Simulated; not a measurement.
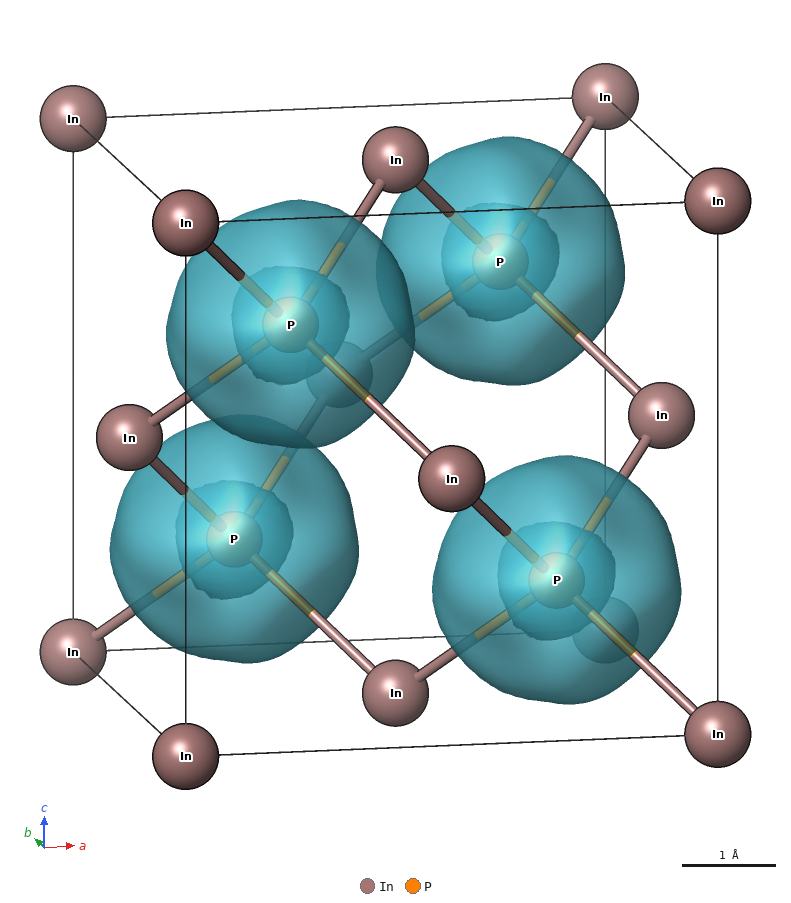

*InP. Isosurface of the electron localisation function at 0.65 (cyan), seen slightly off an axis. Only the valence region is drawn (cores and ρ < 0.01 e/Å³ removed). Sticks mark near contacts.*

Space group F-43m; started from the zincblende prototype, which need not be the ambient phase.

All numbers below come from DFT, r2SCAN, plane waves, PAW.

Identify the bonds, lone pairs and shells in this picture.

The surface consists of four regions on P in which the atom's valence shell and bonds are merged, counted in one cell of 8 atoms. Any copies at cell faces, edges or corners count once.

Values along the shortest contacts:
In–P (2.56 Å): the ELF peaks at about 0.90 in the valence shell of P, 0.9 Å from its nucleus, and is about 0.55 at the midpoint.

Does the calculation make it a metal, or give it a gap?

It is gapped, with a Kohn–Sham gap of 1.0 eV on the k-point mesh, an upper bound to the gap of this method.

The r2SCAN single point behind this (2 atoms in its input) took 2.6 s (wall time) on 2 threads of AMD EPYC 7R13 (Zen 3), with a peak memory of 0.5 GiB. The host was shared, and the program was a development build.
